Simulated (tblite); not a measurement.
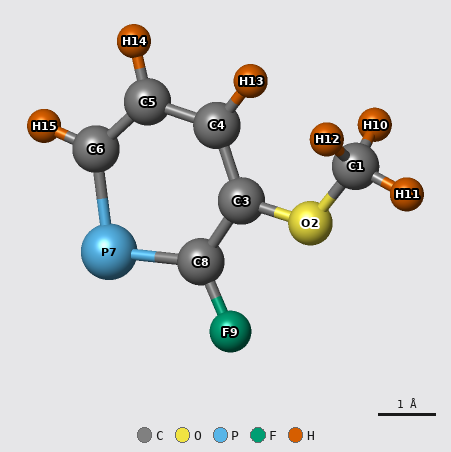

Starting structure of C6H6FOP. A ball-and-stick model, seen at a tilt.

Method: tblite, GFN2-xTB geometry optimisation, gas phase.

```xyz
15

C    -2.4966   -0.2827   -0.0524
O    -1.6383    0.7696    0.3474
C    -0.2617    0.5288    0.3227
C     0.2919   -0.6797   -0.1124
C     1.6763   -0.9448   -0.1419
C     2.6683   -0.0413    0.2095
P     2.3292    1.6576    0.8115
C     0.4989    1.6331    0.7473
F    -0.1431    2.7443    1.1282
H    -2.3481   -0.5411   -1.0983
H    -3.5352    0.0832    0.0441
H    -2.4055   -1.1594    0.5982
H    -0.3538   -1.5049   -0.4129
H     1.9992   -1.9298   -0.4988
H     3.7141   -0.3250    0.1435
```

> Where does the relaxation end?

The atom that moves furthest after the best rigid fit is H11 (0.097 Å). Largest moves by element: H 0.097 Å, C 0.094 Å, F 0.077 Å, P 0.074 Å, O 0.047 Å. Some distances before and after: C6–P7 1.834 → 1.733 Å, O2–C3 1.398 → 1.357 Å, C4–C5 1.410 → 1.386 Å, C8–F9 1.339 → 1.355 Å. Among the angles between lasting bonds that change: C3–C8–P7 124.2° → 128.2°, C4–C3–C8 123.9° → 120.4°, H10–C1–H11 106.9° → 109.3°. Over 28 geometry steps the energy falls by 0.357 eV.

History of the run:

```csv
step,"E − E(0), eV"
0,0.0000
1,-0.2014
2,-0.2783
3,-0.3113
4,-0.3349
5,-0.3407
6,-0.3500
7,-0.3525
8,-0.3539
9,-0.3545
10,-0.3549
11,-0.3551
12,-0.3553
13,-0.3556
14,-0.3559
15,-0.3561
16,-0.3562
17,-0.3564
18,-0.3565
19,-0.3566
20,-0.3567
21,-0.3567
22,-0.3568
23,-0.3568
24,-0.3569
25,-0.3569
26,-0.3570
27,-0.3570
28,-0.3570
```

Final geometry:

```xyz
15

C    -2.4989   -0.2677   -0.0460
O    -1.6019    0.7403    0.3492
C    -0.2684    0.4941    0.3055
C     0.3001   -0.7064   -0.1101
C     1.6692   -0.9206   -0.1411
C     2.6107    0.0123    0.2284
P     2.2712    1.6143    0.7967
C     0.5415    1.5555    0.7173
F    -0.0968    2.6866    1.1051
H    -2.3528   -0.5483   -1.0942
H    -3.4911    0.1639    0.0755
H    -2.4110   -1.1563    0.5877
H    -0.3443   -1.5126   -0.4237
H     2.0123   -1.8894   -0.4803
H     3.6558   -0.2578    0.1658
```

After the run, drawn alike:

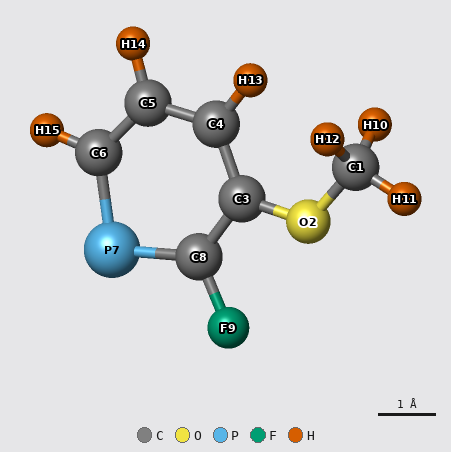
